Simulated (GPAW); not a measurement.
# 1 ML Cr on Rh(111), fcc site, 2 substrate layers: a ladder in the plane-wave cutoff, part 2 of 2

Wanted: the cheapest choice of the plane-wave cutoff that holds the magnetic results of 1 ML Cr on Rh(111), fcc site, 2 substrate layers.

GPAW 26.7.0; LDA; plane waves with GPAW's PAW setups, scalar-relativistic.

So far, largest spin moment in the augmentation sphere (μB): step 3 (rung 1 (250 eV), start antiferro q=(0,1/2,0) +-) 2.04; step 5 (cutoff 325 eV) 2.09; step 7 (cutoff 400 eV) 2.12.

### Step 8. Rung 4 (500 eV), start ferro +

Contents of order1.py:

```python
import json
import numpy as np
from ase import Atoms
from ase.parallel import paropen, parprint
from gpaw import GPAW

atoms = Atoms(['Rh', 'Rh', 'Cr'],
    cell=[[2.683965, 0.0, 0.0],
         [-1.341983, 2.324382, 0.0],
         [0.0, 0.0, 18.30653]],
    scaled_positions=[[0.0, 0.0, 0.382377],
         [0.666667, 0.333333, 0.502086],
         [0.333333, 0.666667, 0.617623]],
    pbc=True,
    magmoms=[0.0, 0.0, 2.5])
atoms.calc = GPAW(mode={'name': 'pw', 'ecut': 500},
    xc='LDA',
    kpts={'size': (12, 12, 1), 'gamma': True},
    occupations={'name': 'fermi-dirac', 'width': 0.05},
    convergence={'density': 1e-05, 'energy': 1e-05},
    maxiter=200,
    symmetry={'tolerance': 1e-4},
    txt='order1.txt')
e = atoms.get_potential_energy(force_consistent=True)
res = {'free_energy': e, 'energy_sigma0': atoms.get_potential_energy(), 'fermi_energy': atoms.calc.get_fermi_level()}
res['moments'] = atoms.get_magnetic_moments().tolist()
res['total'] = atoms.get_magnetic_moment()
parprint('site moments (muB):', np.round(res['moments'], 3))
parprint(f"total moment: {res['total']:.3f} muB")
parprint(f'free energy: {e:.6f} eV')
atoms.calc.write('order1.gpw')
with paropen('results.json', 'w') as f:
    json.dump(res, f)
```

Run with:

```
$ OMP_NUM_THREADS=1 mpirun -n 2 gpaw python order1.py > order1.log
```

Numbers of over 12 decimals in the logs are rounded to 6 here.

The program printed:

```text
site moments (muB): [-0. -0. -0.]
total moment: -0.000 muB
free energy: -25.342407 eV

--- order1.txt ---
Input parameters:
  mode=PW(ecut=500),
  convergence={'density': 1e-05, 'energy': 1e-05},
  kpts=MonkhorstPack(size=(12, 12, 1), gamma=True),
  maxiter=200,
  occupations=Occupations(name='fermi-dirac', width=0.05),
  symmetry=Symmetry(tolerance=0.0001),
  xc=XC(name='LDA')

Diagonalizing LCAO Hamiltonian
[...]
|         14 |        -0.819 |     1.000 |        -0.819 |     1.000 |
|         15 |        -0.718 |     1.000 |        -0.718 |     1.000 |
[...]
|         24 |         1.707 |     0.000 |         1.707 |     0.000 |
|         25 |         5.395 |     0.000 |         5.395 |     0.000 |
|         26 |         6.040 |     0.000 |         6.040 |     0.000 |
|         27 |         7.034 |     0.000 |         7.039 |     0.000 |

No gap
No difference between direct/indirect transitions

[key lines of the parts left out:]
Free energy:     -25.342407
Converged in 37 steps
dipole moment: (-3.400906, -7.409356, 0.022854)  # |e|*Ang
Fermi level: 0.366
```

It took 2.1 min on 2 MPI ranks of Arm Neoverse N1, shared host; peak memory 0.45 GiB.

Numbers from this step:

- final state: non-magnetic

After 37 cycles the seed has died away: no moment is left.

### Step 9. Rung 4 (500 eV), start antiferro q=(0,1/2,0) +-

Contents of order2.py:

```python
import json
import numpy as np
from ase import Atoms
from ase.parallel import paropen, parprint
from gpaw import GPAW

atoms = Atoms(['Rh', 'Rh', 'Rh', 'Rh', 'Cr', 'Cr'],
    cell=[[2.683965, 0.0, 0.0],
         [-2.683966, 4.648764, 0.0],
         [0.0, 0.0, 18.30653]],
    scaled_positions=[[0.0, 0.0, 0.382377],
         [0.0, 0.5, 0.382377],
         [0.666667, 0.1666665, 0.502086],
         [0.666667, 0.6666665, 0.502086],
         [0.333333, 0.3333335, 0.617623],
         [0.333333, 0.8333335, 0.617623]],
    pbc=True,
    magmoms=[0.0, 0.0, 0.0, 0.0, 2.5, -2.5])
atoms.calc = GPAW(mode={'name': 'pw', 'ecut': 500},
    xc='LDA',
    kpts={'size': (12, 6, 1), 'gamma': True},
    occupations={'name': 'fermi-dirac', 'width': 0.05},
    convergence={'density': 1e-05, 'energy': 1e-05},
    maxiter=200,
    symmetry={'tolerance': 1e-4},
    txt='order2.txt')
e = atoms.get_potential_energy(force_consistent=True)
res = {'free_energy': e, 'energy_sigma0': atoms.get_potential_energy(), 'fermi_energy': atoms.calc.get_fermi_level()}
res['moments'] = atoms.get_magnetic_moments().tolist()
res['total'] = atoms.get_magnetic_moment()
parprint('site moments (muB):', np.round(res['moments'], 3))
parprint(f"total moment: {res['total']:.3f} muB")
parprint(f'free energy: {e:.6f} eV')
atoms.calc.write('order2.gpw')
with paropen('results.json', 'w') as f:
    json.dump(res, f)
```

Run with:

```
$ OMP_NUM_THREADS=1 mpirun -n 2 gpaw python order2.py > order2.log
```

The program printed:

```text
site moments (muB): [ 0.006 -0.006  0.013 -0.013  2.13  -2.13 ]
total moment: 0.000 muB
free energy: -50.828811 eV

--- order2.txt ---
Input parameters:
  mode=PW(ecut=500),
  convergence={'density': 1e-05, 'energy': 1e-05},
  kpts=MonkhorstPack(size=(12, 6, 1), gamma=True),
  maxiter=200,
  occupations=Occupations(name='fermi-dirac', width=0.05),
  symmetry=Symmetry(tolerance=0.0001),
  xc=XC(name='LDA')

[...]
|         30 |        -0.398 |     1.000 |        -0.398 |     1.000 |
[...]
|         40 |         1.402 |     0.000 |         1.402 |     0.000 |
|         41 |         1.542 |     0.000 |         1.542 |     0.000 |
|         42 |         1.665 |     0.000 |         1.665 |     0.000 |
|        ... |               |           |               |           |
|         47 |         4.279 |     0.000 |         4.279 |     0.000 |

No gap
No difference between direct/indirect transitions

[key lines of the parts left out:]
Free energy:     -50.828811
Converged in 49 steps
dipole moment: (-6.746630, -14.843010, 0.052336)  # |e|*Ang
Fermi level: 0.424
```

The job ended after 23 min (2 MPI ranks; peak memory 0.9 GiB; 45 min of CPU time).

This step gave:

- magnetization: 0 μB
- final state: antiferromagnetic
- largest moment: 2.130 μB

This start lies -72.0 meV a seeded atom from the first, a change of -1.1 meV since rung 3; its largest moment is 2.13 μB.

### Step 10. Rung 5 (650 eV), start ferro +

order1.py is the script of step 8 with these lines changed:

```diff
@@ -15,3 +15,3 @@
     magmoms=[0.0, 0.0, 2.5])
-atoms.calc = GPAW(mode={'name': 'pw', 'ecut': 500},
+atoms.calc = GPAW(mode={'name': 'pw', 'ecut': 650},
     xc='LDA',
```

Run with:

```
$ OMP_NUM_THREADS=1 mpirun -n 2 gpaw python order1.py > order1.log
```

The program printed:

```text
site moments (muB): [-0.  0. -0.]
total moment: -0.000 muB
free energy: -25.360693 eV

--- order1.txt ---
Input parameters:
  mode=PW(ecut=650),
  convergence={'density': 1e-05, 'energy': 1e-05},
  kpts=MonkhorstPack(size=(12, 12, 1), gamma=True),
  maxiter=200,
  occupations=Occupations(name='fermi-dirac', width=0.05),
  symmetry=Symmetry(tolerance=0.0001),
  xc=XC(name='LDA')

Diagonalizing LCAO Hamiltonian
[...]
|         14 |        -0.819 |     1.000 |        -0.819 |     1.000 |
|         15 |        -0.718 |     1.000 |        -0.718 |     1.000 |
[...]
|         24 |         1.706 |     0.000 |         1.706 |     0.000 |
|         25 |         5.395 |     0.000 |         5.395 |     0.000 |
|         26 |         6.040 |     0.000 |         6.040 |     0.000 |
|         27 |         6.889 |     0.000 |         6.891 |     0.000 |

No gap
No difference between direct/indirect transitions

[key lines of the parts left out:]
Free energy:     -25.360693
Converged in 34 steps
dipole moment: (-3.402251, -7.408630, 0.022899)  # |e|*Ang
Fermi level: 0.366
```

Wall time 2.9 min (2 MPI ranks); peak memory 0.53 GiB.

This step gave:

```
final state : non-magnetic
```

After 34 cycles the seed has died away: no moment is left.

### Step 11. Rung 5 (650 eV), start antiferro q=(0,1/2,0) +-

order2.py is the script of step 9 with these lines changed:

```diff
@@ -18,3 +18,3 @@
     magmoms=[0.0, 0.0, 0.0, 0.0, 2.5, -2.5])
-atoms.calc = GPAW(mode={'name': 'pw', 'ecut': 500},
+atoms.calc = GPAW(mode={'name': 'pw', 'ecut': 650},
     xc='LDA',
```

Run with:

```
$ OMP_NUM_THREADS=1 mpirun -n 2 gpaw python order2.py > order2.log
```

The program printed:

```text
Input parameters:
  mode=PW(ecut=650),
  convergence={'density': 1e-05, 'energy': 1e-05},
  kpts=MonkhorstPack(size=(12, 6, 1), gamma=True),
  maxiter=200,
  occupations=Occupations(name='fermi-dirac', width=0.05),
  symmetry=Symmetry(tolerance=0.0001),
  xc=XC(name='LDA')

Diagonalizing LCAO Hamiltonian
Converting LCAO to pw mode

          Cr
           Cr

            Rh
              Rh

         Rh
          Rh

Atoms  # Å, Bohr magnetons
|   | symbol |         x |        y |         z |    initial magnetic moments |
[...]
[... 17 iterations left out ...]
|iter:  28|    1017s |  -50.826925 | -4.20 | -1.85 |  +0.0004|
|iter:  29|    1055s |  -50.819219 | -3.95 | -2.11 |  +0.0005|
|iter:  30|    1092s |  -50.819360 | -5.09 | -3.38 |  +0.0004|
|iter:  31|    1130s |  -50.819267c| -5.28 | -3.40 |  +0.0005|
|iter:  32|    1168s |  -50.819207c| -5.35 | -3.34 |  +0.0004|
|iter:  33|    1206s |  -50.819191c| -5.60 | -3.43 |  +0.0005|
|iter:  34|    1244s |  -50.819234c| -5.83 | -3.90 |  +0.0005|
|iter:  35|    1282s |  -50.819152c| -5.99 | -3.94 |  +0.0004|
|iter:  36|    1320s |  -50.819181c| -6.15 | -4.05 |  +0.0004|
|iter:  37|    1358s |  -50.819173c| -6.22 | -4.14 |  +0.0004|
```

It took 24 min on 2 MPI ranks; peak memory 1.2 GiB.

The run was cut off at its time limit.

It was cut off while still iterating. More time helps where the residual falls; where it has stalled, the mixing must change.

### Step 12. Rung 6 (800 eV), start ferro +

order1.py is the script of step 10 with these lines changed:

```diff
@@ -15,3 +15,3 @@
     magmoms=[0.0, 0.0, 2.5])
-atoms.calc = GPAW(mode={'name': 'pw', 'ecut': 650},
+atoms.calc = GPAW(mode={'name': 'pw', 'ecut': 800},
     xc='LDA',
```

Run with:

```
$ OMP_NUM_THREADS=1 mpirun -n 2 gpaw python order1.py > order1.log
```

The program printed:

```text
site moments (muB): [-0.  0.  0.]
total moment: 0.000 muB
free energy: -25.376838 eV

--- order1.txt ---
Input parameters:
  mode=PW(ecut=800),
  convergence={'density': 1e-05, 'energy': 1e-05},
  kpts=MonkhorstPack(size=(12, 12, 1), gamma=True),
  maxiter=200,
  occupations=Occupations(name='fermi-dirac', width=0.05),
  symmetry=Symmetry(tolerance=0.0001),
  xc=XC(name='LDA')

Diagonalizing LCAO Hamiltonian
[...]
|         14 |        -0.818 |     1.000 |        -0.818 |     1.000 |
|         15 |        -0.718 |     1.000 |        -0.718 |     1.000 |
[...]
|         24 |         1.705 |     0.000 |         1.705 |     0.000 |
|         25 |         5.395 |     0.000 |         5.395 |     0.000 |
|         26 |         6.039 |     0.000 |         6.039 |     0.000 |
|         27 |         6.790 |     0.000 |         6.791 |     0.000 |

No gap
No difference between direct/indirect transitions

[key lines of the parts left out:]
Free energy:     -25.376838
Converged in 38 steps
dipole moment: (-3.402849, -7.408291, 0.022942)  # |e|*Ang
Fermi level: 0.366
```

Wall time 5.4 min (2 MPI ranks); peak memory 0.62 GiB; 11 min of CPU time.

Numbers from this step:

* final state: non-magnetic

After 38 cycles the seed has died away: no moment is left.

### Step 13. Rung 6 (800 eV), start antiferro q=(0,1/2,0) +-

order2.py is the script of step 11 with these lines changed:

```diff
@@ -18,3 +18,3 @@
     magmoms=[0.0, 0.0, 0.0, 0.0, 2.5, -2.5])
-atoms.calc = GPAW(mode={'name': 'pw', 'ecut': 650},
+atoms.calc = GPAW(mode={'name': 'pw', 'ecut': 800},
     xc='LDA',
```

Run with:

```
$ OMP_NUM_THREADS=1 mpirun -n 2 gpaw python order2.py > order2.log
```

The program printed:

```text
Input parameters:
  mode=PW(ecut=800),
  convergence={'density': 1e-05, 'energy': 1e-05},
  kpts=MonkhorstPack(size=(12, 6, 1), gamma=True),
  maxiter=200,
  occupations=Occupations(name='fermi-dirac', width=0.05),
  symmetry=Symmetry(tolerance=0.0001),
  xc=XC(name='LDA')

Diagonalizing LCAO Hamiltonian
Converting LCAO to pw mode

          Cr
           Cr

            Rh
              Rh

         Rh
          Rh

Atoms  # Å, Bohr magnetons
|   | symbol |         x |        y |         z |    initial magnetic moments |
[...]
maximum number of iterations: 200

SCF iterations
|iter     |      energy | eigst |  dens |  magmom |
|---------|-------------|-------|-------|---------|
|iter:   1|       0s |  -77.409399 | +0.51 |       |  +0.0000|
|iter:   2|      64s | -138.849632 | +1.02 | -0.47 |  +0.0000|
|iter:   3|     127s |  -65.101168 | -0.09 | -0.46 |  -0.0000|
|iter:   4|     190s |  -59.795149 | -0.16 | -0.71 |  +0.0000|
|iter:   5|     254s |  -52.007781 | -0.68 | -0.69 |  +0.0000|
|iter:   6|     317s |  -53.195545 | -1.33 | -1.21 |  +0.0000|
|iter:   7|     381s |  -56.373758 | -0.53 | -1.00 |  +0.0000|
|iter:   8|     444s |  -51.529957 | -1.46 | -0.91 |  +0.0000|
```

Run time: 9.4 min. Hardware: 2 MPI ranks; peak memory 1.5 GiB.

The run was cut off at its time limit.

It was cut off while still iterating. More time helps where the residual falls; where it has stalled, the mixing must change.

### Step 14. The rungs together

Ladder, by row:

```tsv
rung	cutoff (eV)	state from the first start	state from the second start	second less first (meV a seeded atom)	moment, first (μB)	moment, second (μB)	CPU time (s)
1	250	non-magnetic	antiferromagnetic	-60.05	0	2.037	896.5
2	325	non-magnetic	antiferromagnetic	-67.22	0	2.092	1430
3	400	non-magnetic	antiferromagnetic	-70.9	6.29e-5	2.122	2156
4	500	non-magnetic	antiferromagnetic	-72	5.07e-5	2.13	2964
```

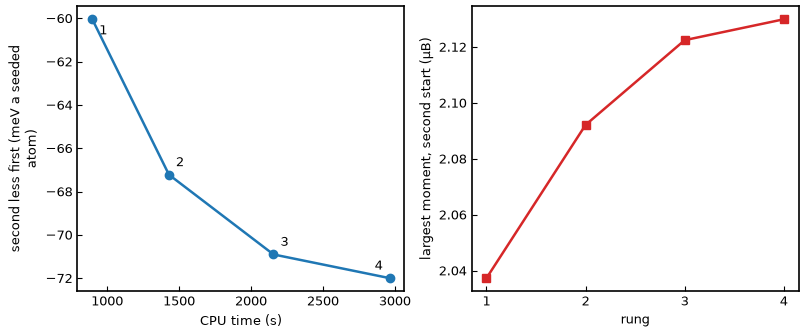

Result against cost, rungs numbered as in the table, and the moment by rung.

### Step 15. What came out

```yaml
range_of_the_moment_in_the_table_second_start: 2.04 to 2.13 μB
range_of_cpu_time: 15 min to 49 min
range_of_the_energy_difference: -72.0 to -60.0 meV a seeded atom
first_rung_from_which_all_stay_within_3p6_mev_of_the_last: 3
```

What this shows: From rung 3 on the result stays within 1.1 meV of the last rung, inside the margin of 3.6 meV set for it, at 73 % of the last rung's cost. The second start ends lower on every rung of the table; whether functional and cell give the true order is another question. Rungs 5 and 6 gave no pair of finished runs and are missing from the table.

[Logs and program files are shortened in this print: banners, set-up blocks, solver, clock and traceback lines can be left out without a mark of their own.]

[Logs are printed without paths, hosts, clocks, repeated set-up lines and the standing remarks that a program may print on its own settings, such as how far it seeks lower states.]

[Hosts, paths, dates, database ids (printed as entryN), source tags and the programs' standing remarks are cut or masked in the printed files.]

[Where a cell is said to come from a database of computed structures, the database is the Materials Project.]
